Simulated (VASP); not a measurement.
# Band edges against the vacuum: CdTe(110), part 2 of 3

Where do the bulk band edges lie against the vacuum outside CdTe(110)?

VASP 6.6.1; PBEsol; plane waves and PAW (Cd, Te).

So far, gap on the k-mesh (eV): step 3 (band edges of the bulk) 0.659.

## Step 4: Relaxing the slab

System of this step: CdTe(110). The cell holds 18 atoms: 9 Cd and 9 Te. Cell: a = 4.582 Å, b = 6.480 Å, c = 34.328 Å, α = 90.0°, β = 90.0°, γ = 90.0°. It derives from CdTe. 9 layers, cut at this functional's lattice. Vacuum lies along c.

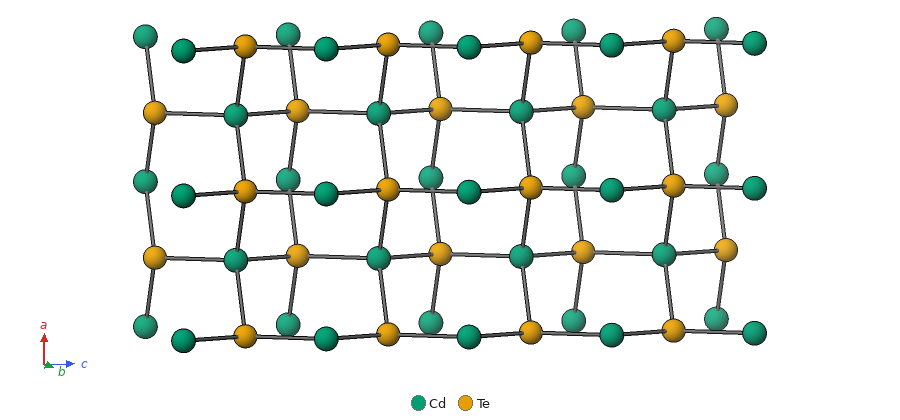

The cell of this step (cadmium teal, tellurium orange). 2×1×1 cells are drawn. Some periodic images of atoms are drawn too.

All atoms relax at the fixed cell.

INCAR reads:

```
SYSTEM = CdTe
PREC = Normal
ENCUT = 320
EDIFF = 1E-05
NELM = 120
ISMEAR = 0
SIGMA = 0.03
LREAL = Auto
ALGO = Fast
GGA = PS
NBANDS = 100
LORBIT = 11
LWAVE = .FALSE.
LCHARG = .FALSE.
KPAR = 2
NCORE = 2
LASPH = .TRUE.
IBRION = 2
NSW = 60
ISIF = 2
EDIFFG = -0.03
POTIM = 0.4
MAXMIX = 40
IDIPOL = 3
LDIPOL = .TRUE.
DIPOL = 0.5 0.5 0.5
```

POSCAR reads:

```
CdTe
1.0
    4.5820519421      0.0000000000      0.0000000000
    0.0000000000      6.4800000000      0.0000000000
    0.0000000000      0.0000000000     34.3282077684
Cd Te
9 9
Direct
    0.0000000000      0.0000000000      0.2330445000
    0.5000000000      0.5000000000      0.2997833700
    0.0000000000      0.0000000000      0.3665222500
    0.5000000000      0.5000000000      0.4332611200
    0.0000000000      0.0000000000      0.5000000000
    0.5000000000      0.5000000000      0.5667388800
    0.0000000000      0.0000000000      0.6334777500
    0.5000000000      0.5000000000      0.7002166300
    0.0000000000      0.0000000000      0.7669555000
    0.0000000000      0.7500000000      0.2997833700
    0.5000000000      0.2500000000      0.2330445000
    0.0000000000      0.7500000000      0.4332611200
    0.5000000000      0.2500000000      0.3665222500
    0.0000000000      0.7500000000      0.5667388800
    0.5000000000      0.2500000000      0.5000000000
    0.0000000000      0.7500000000      0.7002166300
    0.5000000000      0.2500000000      0.6334777500
    0.5000000000      0.2500000000      0.7669555000
```

KPOINTS reads:

```
Automatic mesh
0
Gamma
5 4 1
0 0 0
```

The projector-augmented-wave data sets are Cd and Te (PBE family, release 64).

On the command line:

```sh
$ mpirun -np 4 vasp_std
```

The log of the run:

```text
[banner, memory and clock lines left out]
running    4 mpi-ranks, on    1 nodes
 distrk:  each k-point on    2 cores,    2 groups
 distr:  one band on    2 cores,    1 groups

 POSCAR found type information on POSCAR CdTe
 POSCAR found :  2 types and      18 ions
 [... a notice as in an earlier step ...]

 LDA part: xc-table for (Slater+PW92), standard interpolation
 POSCAR, INCAR and KPOINTS ok, starting setup
 FFT: planning ... GRIDC
 FFT: planning ... GRID_SOFT
 FFT: planning ... GRID
 WAVECAR not read
 entering main loop
       N       E                     dE             d eps       ncg     rms          rms(c)
DAV:   1     0.925713190406E+03    0.92571E+03   -0.51583E+04  1832   0.899E+02
DAV:   2     0.187794063110E+02   -0.90693E+03   -0.87903E+03  2088   0.257E+02
DAV:   3    -0.483189307311E+02   -0.67098E+02   -0.66490E+02  2044   0.696E+01
DAV:   4    -0.503130042901E+02   -0.19941E+01   -0.19893E+01  2192   0.108E+01
DAV:   5    -0.503662011410E+02   -0.53197E-01   -0.53175E-01  2192   0.190E+00    0.164E+01
RMM:   6    -0.477651823814E+02    0.26010E+01   -0.57959E+00  1800   0.698E+00    0.131E+01
RMM:   7    -0.475275422564E+02    0.23764E+00   -0.26494E+00  1800   0.298E+00    0.349E+00
RMM:   8    -0.475025415142E+02    0.25001E-01   -0.16918E-01  1805   0.131E+00    0.109E+00
RMM:   9    -0.474990883921E+02    0.34531E-02   -0.39698E-02  1800   0.458E-01    0.503E-01
RMM:  10    -0.475010416945E+02   -0.19533E-02   -0.76956E-03  1872   0.216E-01    0.136E-01
RMM:  11    -0.475019425575E+02   -0.90086E-03   -0.15700E-03  1841   0.924E-02    0.847E-02
RMM:  12    -0.475022099253E+02   -0.26737E-03   -0.49816E-04  1760   0.544E-02    0.504E-02
RMM:  13    -0.475023528981E+02   -0.14297E-03   -0.12022E-04  1451   0.248E-02    0.422E-02
RMM:  14    -0.475025632794E+02   -0.21038E-03   -0.93955E-05  1360   0.203E-02    0.213E-02
RMM:  15    -0.475025460021E+02    0.17277E-04   -0.13490E-05  1117   0.105E-02    0.408E-03
RMM:  16    -0.475026110315E+02   -0.65029E-04   -0.13185E-05  1119   0.647E-03    0.566E-03
RMM:  17    -0.475026317686E+02   -0.20737E-04   -0.21265E-06   936   0.384E-03    0.146E-03
RMM:  18    -0.475026502936E+02   -0.18525E-04   -0.23806E-06   753   0.277E-03    0.115E-03
RMM:  19    -0.475026543739E+02   -0.40803E-05   -0.42332E-07   488   0.173E-03
   1 F= -.47502654E+02 E0= -.47502654E+02  d E =-.475027E+02
 curvature:   0.00 expect dE= 0.000E+00 dE for cont linesearch  0.000E+00
 trial: gam= 0.00000 g(F)=  0.140E+00 g(S)=  0.000E+00 ort = 0.000E+00 (trialstep = 0.100E+01)
 search vector abs. value=  0.140E+00
 bond charge predicted
       N       E                     dE             d eps       ncg     rms          rms(c)
DAV:   1    -0.476066072971E+02   -0.10396E+00   -0.34357E+01  1936   0.150E+01    0.833E-01
RMM:   2    -0.476271520121E+02   -0.20545E-01   -0.22162E-01  1800   0.142E+00    0.513E-01
RMM:   3    -0.476283997981E+02   -0.12478E-02   -0.33102E-02  1800   0.575E-01    0.238E-01
RMM:   4    -0.476283617898E+02    0.38008E-04   -0.62986E-03  1810   0.241E-01    0.151E-01
RMM:   5    -0.476286928394E+02   -0.33105E-03   -0.19290E-03  1826   0.129E-01    0.515E-02
RMM:   6    -0.476287458507E+02   -0.53011E-04   -0.54110E-04  1818   0.539E-02    0.301E-02
RMM:   7    -0.476287277372E+02    0.18113E-04   -0.12479E-04  1629   0.280E-02    0.211E-02
RMM:   8    -0.476287873761E+02   -0.59639E-04   -0.24113E-05  1189   0.132E-02    0.581E-03
RMM:   9    -0.476288014607E+02   -0.14085E-04   -0.82152E-06  1097   0.776E-03    0.702E-03
RMM:  10    -0.476288176318E+02   -0.16171E-04   -0.19235E-06  1066   0.457E-03    0.177E-03
RMM:  11    -0.476288279484E+02   -0.10317E-04   -0.56827E-07   577   0.215E-03    0.175E-03
RMM:  12    -0.476288381118E+02   -0.10163E-04   -0.18700E-07   416   0.184E-03    0.153E-03
RMM:  13    -0.476288408190E+02   -0.27071E-05   -0.54773E-08   357   0.180E-03
   2 F= -.47628841E+02 E0= -.47628841E+02  d E =-.126186E+00
[... from here on, the cycles between the ionic steps are left out ...]
   3 F= -.47873779E+02 E0= -.47873779E+02  d E =-.371124E+00
   4 F= -.47875483E+02 E0= -.47875483E+02  d E =-.372828E+00
   5 F= -.47942629E+02 E0= -.47942629E+02  d E =-.439975E+00
   6 F= -.48100839E+02 E0= -.48100839E+02  d E =-.158210E+00
   7 F= -.48312043E+02 E0= -.48312043E+02  d E =-.369414E+00
   8 F= -.48360992E+02 E0= -.48360992E+02  d E =-.489487E-01
   9 F= -.48362312E+02 E0= -.48362312E+02  d E =-.502687E-01
  10 F= -.48371105E+02 E0= -.48371105E+02  d E =-.879364E-02
  11 F= -.48374884E+02 E0= -.48374884E+02  d E =-.125720E-01
  12 F= -.48380751E+02 E0= -.48380751E+02  d E =-.586759E-02
  13 F= -.48382615E+02 E0= -.48382615E+02  d E =-.773171E-02
  14 F= -.48382796E+02 E0= -.48382796E+02  d E =-.791223E-02
  15 F= -.48385195E+02 E0= -.48385195E+02  d E =-.239907E-02
  16 F= -.48385179E+02 E0= -.48385179E+02  d E =-.238342E-02
 curvature:  -4.18 expect dE=-0.163E-02 dE for cont linesearch -0.451E-05
 trial: gam= 0.27178 g(F)=  0.389E-03 g(S)=  0.000E+00 ort =-0.502E-04 (trialstep = 0.400E+01)
 search vector abs. value=  0.534E-03
 bond charge predicted
       N       E                     dE             d eps       ncg     rms          rms(c)
DAV:   1    -0.483847318372E+02    0.45305E-03   -0.27912E+00  1832   0.486E+00    0.223E-01
RMM:   2    -0.483863196625E+02   -0.15878E-02   -0.12059E-02  1800   0.373E-01    0.303E-01
RMM:   3    -0.483864981594E+02   -0.17850E-03   -0.20191E-03  1800   0.149E-01    0.272E-01
RMM:   4    -0.483864642553E+02    0.33904E-04   -0.37689E-04  1848   0.632E-02    0.226E-01
RMM:   5    -0.483863393448E+02    0.12491E-03   -0.19149E-04  1781   0.429E-02    0.169E-01
RMM:   6    -0.483862954258E+02    0.43919E-04   -0.33885E-05  1221   0.187E-02    0.155E-01
RMM:   7    -0.483862216343E+02    0.73791E-04   -0.32539E-05  1266   0.166E-02    0.125E-01
RMM:   8    -0.483861990488E+02    0.22586E-04   -0.10078E-05  1068   0.989E-03    0.112E-01
RMM:   9    -0.483861947740E+02    0.42748E-05   -0.80729E-06  1058   0.865E-03
  17 F= -.48386195E+02 E0= -.48386195E+02  d E =-.101546E-02
 trial-energy change:   -0.001015  1 .order   -0.000915   -0.001503   -0.000328
 step:   4.6994(harm=  5.1186)  dis= 0.01009  next Energy=   -48.386224 (dE=-0.104E-02)
 reached required accuracy - stopping structural energy minimisation
```

It took 6.8 min on 4 MPI ranks of AMD EPYC 9R45, shared host; peak memory 1.2 GiB.

Parts of OUTCAR (step 4):

```text
  LATTYP: Found a simple orthorhombic cell.
 ALAT       =     4.5820519421
 B/A-ratio  =     1.4142135624
 C/A-ratio  =     7.4918853392

 Subroutine GETGRP returns: Found  4 space group operations
 (whereof  4 operations were pure point group operations)

The static configuration has the point symmetry C_2v.

 Found      9 irreducible k-points:

   k-points           NKPTS =      9   k-points in BZ     NKDIM =      9   number of bands    NBANDS=    100

   dimension x,y,z NGX =    20 NGY =   28 NGZ =  150
   dimension x,y,z NGXF=    40 NGYF=   56 NGZF=  300

   ENCUT  =  320.0 eV  23.52 Ry    4.85 a.u.   6.68  9.45 50.07*2*pi/ulx,y,z

   NELECT =     162.0000    total number of electrons

 dipolmoment           0.000000      0.000000     -0.000000 electrons x Angstroem

 E-fermi :  -0.5989

 k-point     1 :       0.0000    0.0000    0.0000
  band No.  band energies     occupation
    ...
     77      -0.9852      2.00000
     78      -0.9511      2.00000
     79      -0.8749      2.00000
     80      -0.8095      2.00000
     81      -0.7453      2.00000
     82       0.2515      0.00000
     83       0.8817      0.00000
     84       1.3717      0.00000
     85       1.7148      0.00000
     86       1.7799      0.00000
    ...

 k-point     2 :       0.2000    0.0000    0.0000
  band No.  band energies     occupation
    ...
     77      -1.6714      2.00000
     78      -1.4538      2.00000
     79      -1.4425      2.00000
     80      -1.2737      2.00000
     81      -1.0691      2.00000
     82       1.3179      0.00000
     83       1.7126      0.00000
     84       1.9837      0.00000
     85       2.0652      0.00000
     86       2.2242      0.00000
    ...

  Total       -0.6592675     -0.4579297     -0.4560757      0.0000000      0.0000000      0.0000000
  in kB       -1.0363015     -0.7198189     -0.7169046      0.0000000      0.0000000      0.0000000
  external PRESSURE =      -0.8243416 kB  Pullay stress =       0.0000000 kB

  energy-cutoff  :      320.00
  volume of cell :     1019.26
      direct lattice vectors                 reciprocal lattice vectors
     4.582051942  0.000000000  0.000000000     0.218242834  0.000000000  0.000000000
     0.000000000  6.480000000  0.000000000     0.000000000  0.154320988  0.000000000
     0.000000000  0.000000000 34.328207768     0.000000000  0.000000000  0.029130562

 POSITION                                       TOTAL-FORCE (eV/Angst)
 -----------------------------------------------------------------------------------
      0.00000      0.35646      8.51440        -0.000000      0.026408      0.003886
      2.29103      3.09953     10.11552        -0.000000     -0.007479     -0.006597
      0.00000      6.42734     12.57082         0.000000     -0.001653      0.010305
      2.29103      3.20763     14.83279         0.000000     -0.004219      0.006139
      0.00000      6.47112     17.16410        -0.000000     -0.003413     -0.000000
      2.29103      3.20763     19.49542         0.000000     -0.004219     -0.006139
      0.00000      6.42734     21.75739         0.000000     -0.001653     -0.010305
      2.29103      3.09953     24.21269        -0.000000     -0.007479      0.006597
      0.00000      0.35646     25.81381        -0.000000      0.026408     -0.003886
      0.00000      4.74440     10.30167        -0.000000     -0.017684      0.014842
      2.29103      1.66694      7.71920        -0.000000      0.004635     -0.015294
      0.00000      4.83965     14.87344        -0.000000     -0.013517      0.018829
      2.29103      1.58400     12.52302        -0.000000      0.018038     -0.006384
      0.00000      4.83965     19.45477        -0.000000     -0.013517     -0.018829
      2.29103      1.61699     17.16410        -0.000000     -0.005645     -0.000000
      0.00000      4.74440     24.02653         0.000000     -0.017684     -0.014842
      2.29103      1.58400     21.80518        -0.000000      0.018038      0.006384
      2.29103      1.66694     26.60901        -0.000000      0.004635      0.015294
 -----------------------------------------------------------------------------------
    total drift:                               -0.000000      0.088247     -0.000054

  FREE ENERGIE OF THE ION-ELECTRON SYSTEM (eV)
  ---------------------------------------------------
  free  energy   TOTEN  =       -48.3861947740 eV

  energy  without entropy=      -48.3861947740  energy(sigma->0) =      -48.38619477

 vacuum level on the upper side and lower side of the slab         4.009         4.009

 total charge
# of ion       s       p       d       tot
------------------------------------------
    1        0.512   0.281   9.500  10.292
    2        0.473   0.314   9.503  10.289
    3        0.473   0.317   9.502  10.293
    4        0.472   0.313   9.503  10.288
    5        0.474   0.317   9.503  10.294
    6        0.472   0.313   9.503  10.288
    7        0.473   0.317   9.502  10.293
    8        0.473   0.314   9.503  10.289
    9        0.512   0.281   9.500  10.292
   10        1.353   2.044   0.022   3.419
   11        1.370   2.007   0.019   3.397
   12        1.353   2.045   0.021   3.419
   13        1.353   2.038   0.021   3.412
   14        1.353   2.045   0.021   3.419
   15        1.353   2.042   0.021   3.416
   16        1.353   2.044   0.022   3.419
   17        1.353   2.038   0.021   3.412
   18        1.370   2.007   0.019   3.397
--------------------------------------------------
tot         16.547  21.076  85.706 123.329

[... 1 part as in an earlier step ...]

[... 7 further parts left out ...]
```

The run keeps the 4 symmetry operations of its start, so it cannot find a distortion of lower symmetry.

Step by step:

| step | energy less that of the first step (eV) | largest force (eV/Å) |
| --- | --- | --- |
| 1 | 0.0000 | 1.0332 |
| 2 | -0.1262 | 0.8863 |
| 3 | -0.3711 | 0.5602 |
| 4 | -0.3728 | 0.8841 |
| 5 | -0.4400 | 0.6761 |
| 6 | -0.5982 | 0.5442 |
| 7 | -0.8094 | 0.4024 |
| 8 | -0.8583 | 0.1206 |
| 9 | -0.8597 | 0.1401 |
| 10 | -0.8685 | 0.0829 |
| 11 | -0.8722 | 0.1214 |
| 12 | -0.8781 | 0.0593 |
| 13 | -0.8800 | 0.0607 |
| 14 | -0.8801 | 0.0728 |
| 15 | -0.8825 | 0.0460 |
| 16 | -0.8825 | 0.0444 |
| 17 | -0.8835 | 0.0267 |

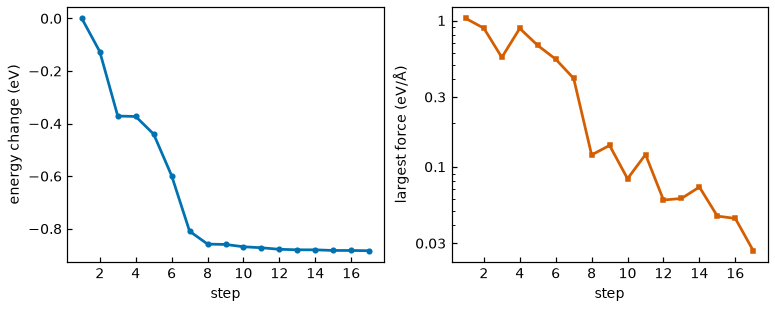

Energy and largest force along the relaxation.

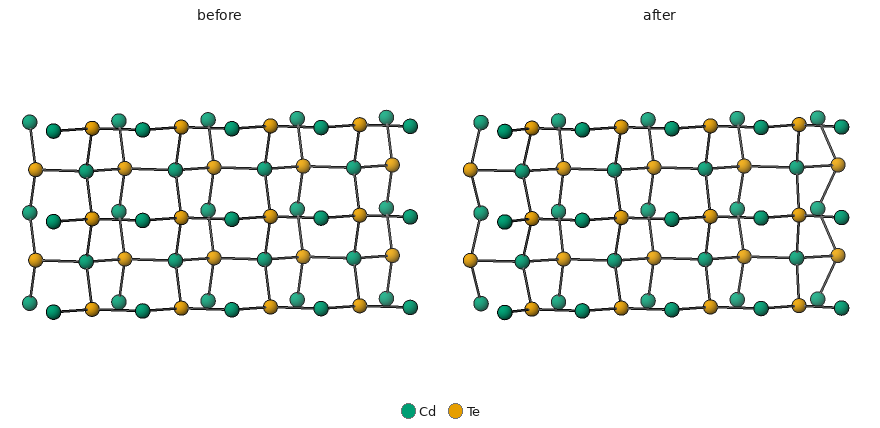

Before and after, at one scale.

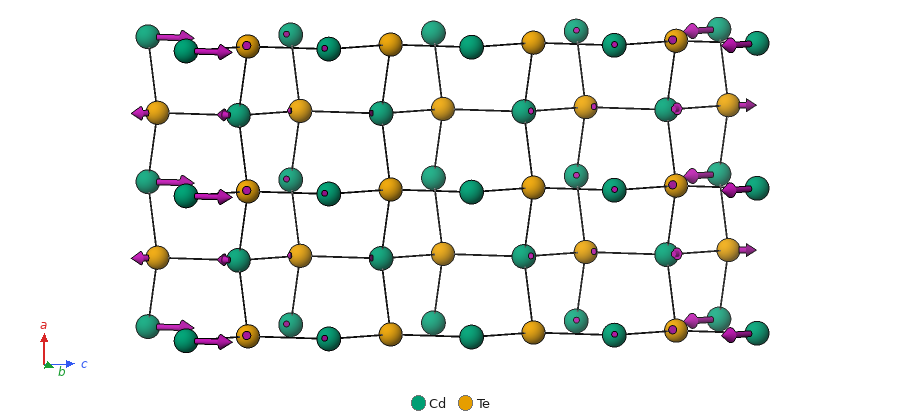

Displacements in the relaxation, exaggerated; the longest in the cell stands for 0.63 Å. 2×1×1 cells are drawn. Some periodic images of atoms are drawn too.

The atoms that moved most (Å):

| atom | dx | dy | dz | length |
| --- | --- | --- | --- | --- |
| Cd9 | 0.000 | 0.356 | -0.514 | 0.626 |
| Cd1 | 0.000 | 0.356 | 0.514 | 0.626 |
| Te18 | 0.000 | 0.047 | 0.281 | 0.285 |
| Te11 | 0.000 | 0.047 | -0.281 | 0.285 |
| Cd2 | 0.000 | -0.140 | -0.176 | 0.225 |
| Cd8 | 0.000 | -0.140 | 0.176 | 0.225 |
| Te16 | 0.000 | -0.116 | -0.011 | 0.116 |
| Te10 | 0.000 | -0.116 | 0.011 | 0.116 |

Final coordinates:

```xyz
18
Lattice="4.5821 0.0000 0.0000 0.0000 6.4800 0.0000 0.0000 0.0000 34.3282" Properties=species:S:1:pos:R:3
Cd    0.0000    0.3565    8.5144
Cd    2.2910    3.0995   10.1155
Cd    0.0000   -0.0527   12.5708
Cd    2.2910    3.2076   14.8328
Cd    0.0000   -0.0089   17.1641
Cd    2.2910    3.2076   19.4954
Cd    0.0000   -0.0527   21.7574
Cd    2.2910    3.0995   24.2127
Cd    0.0000    0.3565   25.8138
Te    0.0000    4.7444   10.3017
Te    2.2910    1.6669    7.7192
Te    0.0000    4.8396   14.8734
Te    2.2910    1.5840   12.5230
Te    0.0000    4.8396   19.4548
Te    2.2910    1.6170   17.1641
Te    0.0000    4.7444   24.0265
Te    2.2910    1.5840   21.8052
Te    2.2910    1.6669   26.6090
```

Numbers from this step:

* electronic steps: 174
* electrons: 162
* free energy (TOTEN): -48.39 eV
* Fermi energy: -0.5989 eV
* dipole moment: 0, 0, 0 e·Å
* gap on the k-mesh: 0.9968 eV
* least direct gap on the k-mesh: 0.9968 eV

The run ended after 17 ionic steps, 0.884 eV below its first step, once the forces on the free atoms met EDIFFG = -0.03.

[end of part 2 of 3]

[Lines on the potential files, build, host, timing and source positions are cut from VASP's logs without a mark.]

[Logs are printed without paths, hosts, clocks, repeated set-up lines and the standing remarks that a program may print on its own settings, such as how far it seeks lower states.]

[Hosts, paths, dates, database ids (printed as entryN), source tags and the programs' standing remarks are cut or masked in the printed files.]

[Runs that stopped without an error message from VASP are left out.]

[In band tables of VASP the shares of atoms and orbitals are scaled to a sum of 1 inside the atoms' spheres.]
